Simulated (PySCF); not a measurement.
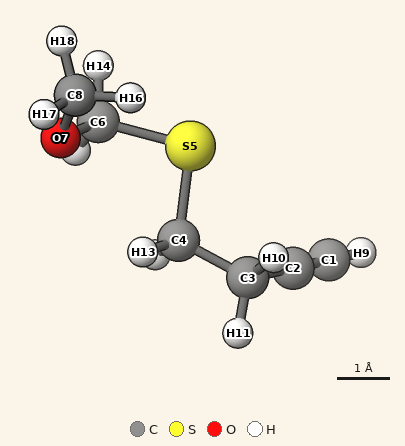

Fig. 1: The structure (ball-and-stick view, seen at a tilt; atoms are numbered from 1 in the order of the input). Bond lengths as drawn: C–C 1.20 to 1.53 Å, C–H 1.05 to 1.10 Å, C–O 1.38 to 1.41 Å and C–S 1.83 to 1.84 Å.

**Run report: C$_{6}$H$_{10}$OS, excited-state calculation**

- system: C$_{6}$H$_{10}$OS, SMILES C#CCCSCOC
- method: TDDFT PBE0/def2-SVPD, vertical, gas phase, core orbitals frozen in the response (PySCF 2.14.0)

The geometry comes from this level: GFN2-xTB. It belongs to a series of runs on one base structure; here: PBE0/def2-SVPD; 6 states; damp 0.2.

## The input
```
{"job": {"kind": "uv", "xc": "PBE0", "basis": "def2-SVPD", "nstates": 6, "ntriplets": 0, "tda": false, "scf": {"damp": 0.2}}, "charge": 0, "multiplicity": 1}
C      3.894741     0.844054     0.339533
C      3.058353    -0.010800     0.323052
C      2.022908    -1.023302     0.264787
C      0.825507    -0.547426    -0.551110
S     -0.042534     0.823112     0.295749
C     -1.440230     0.992585    -0.883669
O     -2.294351    -0.093933    -0.890073
C     -3.109319    -0.186521     0.258034
H      4.633163     1.587962     0.371117
H      1.704594    -1.268866     1.281852
H      2.431838    -1.926586    -0.199804
H      1.145684    -0.178561    -1.527238
H      0.096952    -1.349063    -0.678457
H     -1.945114     1.922660    -0.596684
H     -1.017947     1.080735    -1.885894
H     -2.499480    -0.253354     1.164727
H     -3.703135    -1.090203     0.144346
H     -3.770389     0.683826     0.337940
```

The first line tells a small driver script what to run in PySCF; the rest is the geometry in Å.

Run on 1 CPU thread, shared host.

Command:
```bash
OMP_NUM_THREADS=1 python <driver script> task.json out
```

## Output
```
final grid: 143928 points
cycle   1  E = -707.0760880642  dE =  8.744e-01  |g| = 5.487e-01  |ddm| = 8.562e+00
cycle   2  E = -707.0337986304  dE =  4.229e-02  |g| = 7.421e-01  |ddm| = 2.285e+00
cycle   3  E = -707.1413125346  dE = -1.075e-01  |g| = 1.082e-01  |ddm| = 9.396e-01
cycle   4  E = -707.1435749362  dE = -2.262e-03  |g| = 3.433e-02  |ddm| = 2.091e-01
cycle   5  E = -707.1438374097  dE = -2.625e-04  |g| = 1.535e-02  |ddm| = 8.423e-02
cycle   6  E = -707.1438878461  dE = -5.044e-05  |g| = 6.067e-03  |ddm| = 2.782e-02
cycle   7  E = -707.1438967504  dE = -8.904e-06  |g| = 1.542e-03  |ddm| = 1.130e-02
cycle   8  E = -707.1438973683  dE = -6.179e-07  |g| = 2.322e-04  |ddm| = 2.378e-03
cycle   9  E = -707.1438973818  dE = -1.350e-08  |g| = 6.361e-05  |ddm| = 6.378e-04
cycle  10  E = -707.1438973827  dE = -9.240e-10  |g| = 2.498e-05  |ddm| = 1.472e-04
converged SCF energy = -707.1438973827

Static polarisability (au): isotropic 97.379, principal 78.324 89.524 124.290

Singlet excitations
state   eV       nm        f      main configurations
  1   5.4654    226.9   0.00142   H->L 0.89
  2   6.1841    200.5   0.02092   H->L+1 0.92
  3   6.5407    189.6   0.02487   H->L+2 0.90
  4   6.6251    187.1   0.00441   H->L+4 0.35, H-2->L 0.11, H-2->L+5 0.10
  5   6.6775    185.7   0.00367   H->L+3 0.74, H->L+4 0.09
  6   6.7468    183.8   0.00570   H->L+4 0.38, H-2->L 0.10, H->L+3 0.09
```

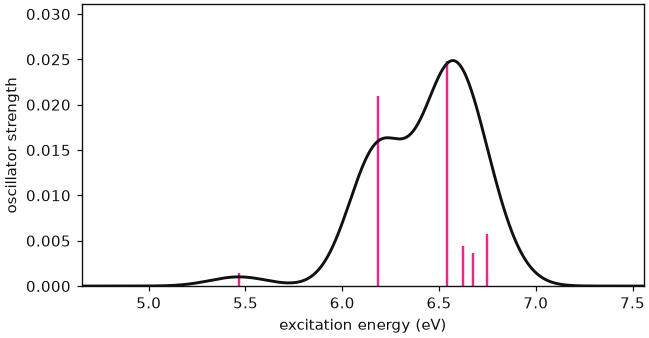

Fig. 2: Computed excitations as sticks (degenerate states added up, dark ones marked on the axis), with a Gaussian envelope of 0.35 eV full width at half maximum, scaled to the tallest. Of the 6 states the lowest lies at 5.47 eV (f = 0.001); the strongest line is at 6.54 eV, or 190 nm (f = 0.025).

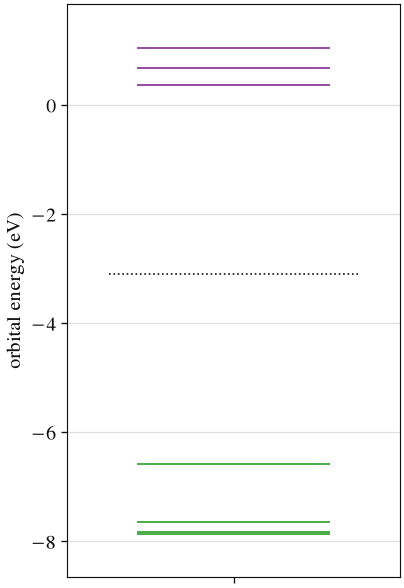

Fig. 3: Orbital energies near the frontier; the dotted line parts filled from empty levels, and levels within 0.02 eV of each other stand side by side. Highest filled −6.59 eV, lowest empty 0.37 eV, 6.96 eV apart.

## Summary

- outcome: converged
- total energy: −707.143897 hartree
- HOMO: −6.59 eV
- LUMO: 0.37 eV
- dipole moment: 1.17 D
- mean polarisability: 97.38 a.u.
- lowest excitation: 5.47 eV
- wall time: 2.4 min
- peak memory: 1.1 GiB

## Notes

Settings chosen away from the usual ones: PBE0/def2-SVPD; 6 states; damp 0.2.
